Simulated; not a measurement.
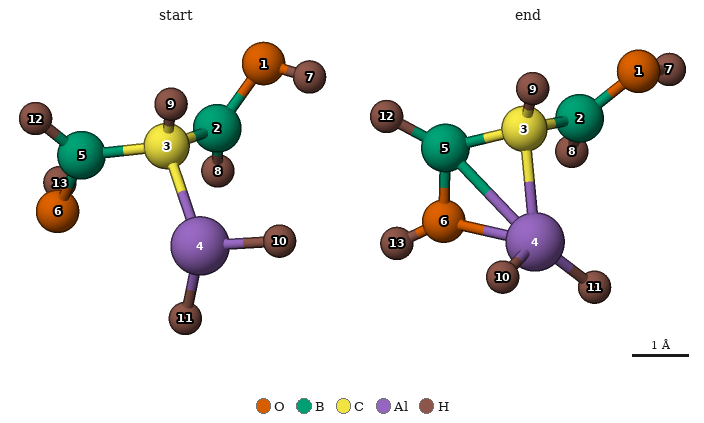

The structure of CH7AlB2O2 before (left) and after (right) a relaxation, at one scale.

The picture is a ball-and-stick view, seen from a free direction.

The run was meant to prepare an end point of a later path (hydrogen shift) calculation, from a guessed geometry; whether the relaxed structure still is that end point isn't judged here.

All numbers below come from an electronic-structure code, RKS PBE0-D4/def2-SVP. Settings: no spin polarisation; force threshold 0.02 eV/Å; at most 50 steps.

### Describe what moved and what it gained.

The largest move after the best rigid fit is that of H10, 2.40 Å. By element the largest moves are H 2.40 Å, O 0.83 Å, Al 0.69 Å, C 0.33 Å, B 0.30 Å. Some distances before and after: Al4–O6 3.488 → 2.032 Å, Al4–B5 2.972 → 2.408 Å, C3–B5 1.591 → 1.514 Å, O1–B2 1.431 → 1.363 Å. New bonds form, among them: Al4–O6 (3.49 → 2.03 Å). Bond angles that change, for instance: Al4–C3–B5 107.3° → 83.6°, B5–O6–H13 103.2° → 119.9°, Al4–C3–H9 108.2° → 124.8°. Among other motions, torsion angles change about B5–O6 by about 90°, O1–B2 by about 90°, C3–Al4 by about 80°. The energy falls by 242.3 kJ/mol in 33 accepted moves (35 points after the start). The largest force component goes from 3.4 to 0.015 eV/Å. The line search rejected the trial steps at points 30, 34 of the run, counted from 0.

Time and hardware: the PBE0-D4/def2-SVP relaxation behind this (13 atoms in its input) took 1.8 min (wall time) on 2 threads of Intel Xeon Platinum 8488C (Sapphire Rapids), with a peak memory of 0.31 GiB. The command was `dft run input.yaml --threads 2 --pin off --max-ram 3072MiB --backend cpu --events-out ev --progress --plain --runs-dir out`. The host was shared, so the time is rough. The program was a development build.
